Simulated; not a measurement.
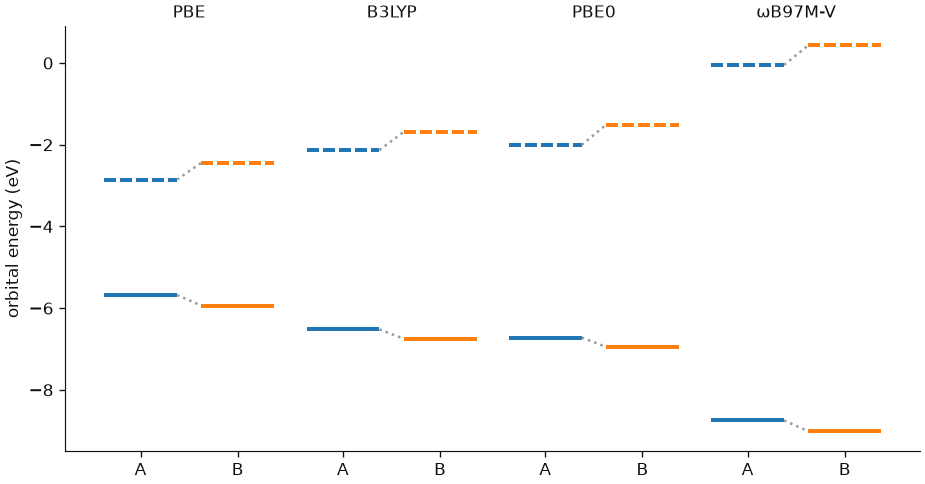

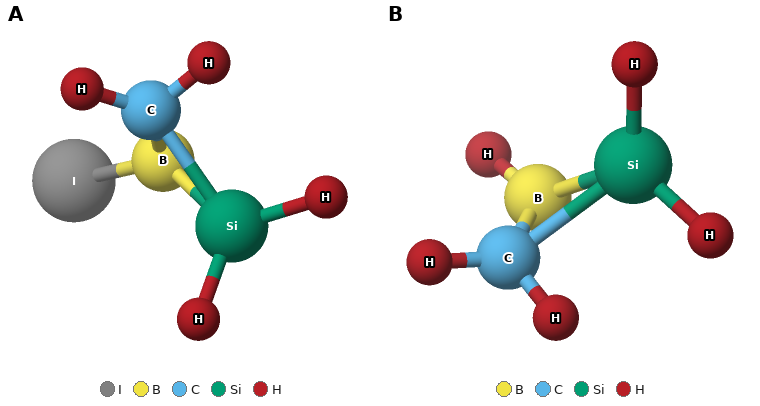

One change: A, CH₄BISi (SMILES IB1C[SiH2]1), becomes B, CH₅BSi (SMILES B1C[SiH2]1). I on B is replaced by H. HOMO (solid) and LUMO (dashed) computed in def2-TZVPP at PBE0-D4/def2-TZVP geometries, both minima by their frequencies, gas phase. Empty levels above zero depend strongly on the basis.

What does the change do to HOMO and LUMO?

PBE: the HOMO falls by 0.26 eV, the LUMO rises by 0.41 eV, and the separation goes from 2.83 to 3.49 eV. B3LYP: the HOMO falls by 0.23 eV, the LUMO rises by 0.45 eV, and the separation goes from 4.39 to 5.06 eV. PBE0: the HOMO falls by 0.22 eV, the LUMO rises by 0.49 eV, and the separation goes from 4.72 to 5.43 eV. ωB97M-V: the HOMO falls by 0.27 eV, the LUMO rises by 0.48 eV, and the separation goes from 8.70 to 9.45 eV.

Do the functionals agree on the effect?

They agree on the direction for both levels; the HOMO shift lies between −0.27 and −0.22 eV and the LUMO shift between 0.41 and 0.49 eV, while the separations themselves differ by up to 6.0 eV between functionals.

Caveats: core potentials past krypton; spin-orbit coupling is left out, and with I it can shift these values.
